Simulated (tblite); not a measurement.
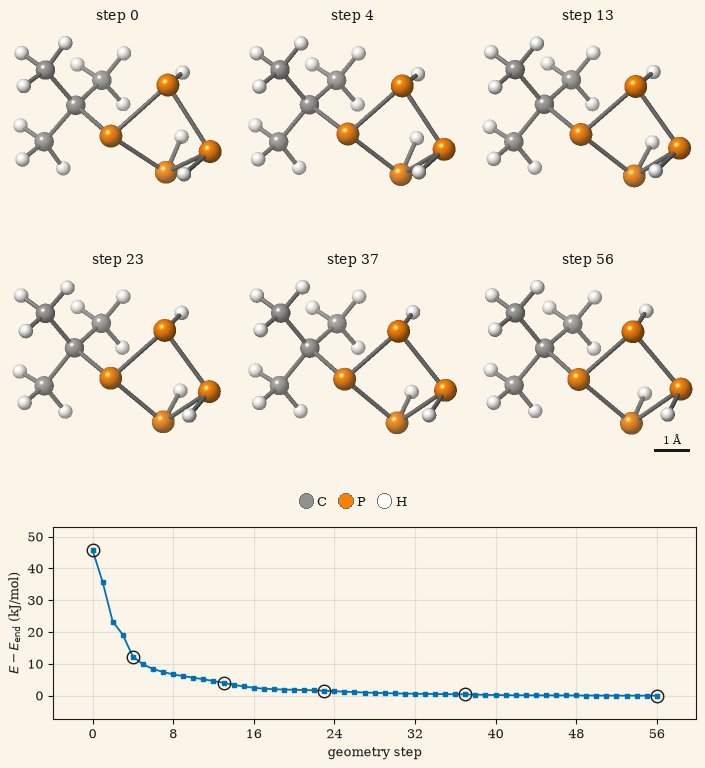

Frames of a relaxation of C₄H₁₂P₄, marked on the history of the run. A ball-and-stick model, seen at a tilt.

Computed with tblite 0.8.0, GFN2-xTB geometry optimisation, gas phase. 

Describe the path.

The energy falls by 45.8 kJ/mol in 56 geometry steps. An H atom moves most after the best rigid fit: 0.45 Å. Largest moves by element: H 0.45 Å, P 0.35 Å, C 0.08 Å. Among the contacts that change: P–P 2.303 → 2.208 Å, P–P 2.270 → 2.224 Å, C–P 1.883 → 1.901 Å, C–C 1.542 → 1.528 Å. Bond angles that change, for instance: P–P–P 82.8° → 92.2°, P–P–P 84.2° → 91.3°, P–P–H 96.6° → 89.8°. Cost: 0.49 s on 1 thread of Arm Neoverse V2, with other jobs on the host. From step 0 to 4: a P atom moves most (0.13 Å), energy −33.5 kJ/mol. From step 4 to 13: H atoms move most (0.13 Å), energy −8.29 kJ/mol. From step 13 to 23: H atoms move most (0.14 Å), energy −2.48 kJ/mol. From step 23 to 37: an H atom moves most (0.15 Å), energy −1.17 kJ/mol. From step 37 to 56: an H atom moves most (0.11 Å), energy −0.38 kJ/mol.

```csv
step,"E − E(0), kJ/mol"
0,0.00
1,-10.00
2,-22.48
3,-26.61
4,-33.48
5,-35.93
6,-37.42
7,-38.33
8,-39.11
9,-39.65
10,-40.16
12,-41.18
15,-42.90
17,-43.61
20,-43.95
22,-44.12
25,-44.55
27,-44.81
29,-45.01
32,-45.20
34,-45.29
37,-45.42
39,-45.54
41,-45.65
44,-45.70
46,-45.72
49,-45.76
51,-45.78
54,-45.80
56,-45.80
```
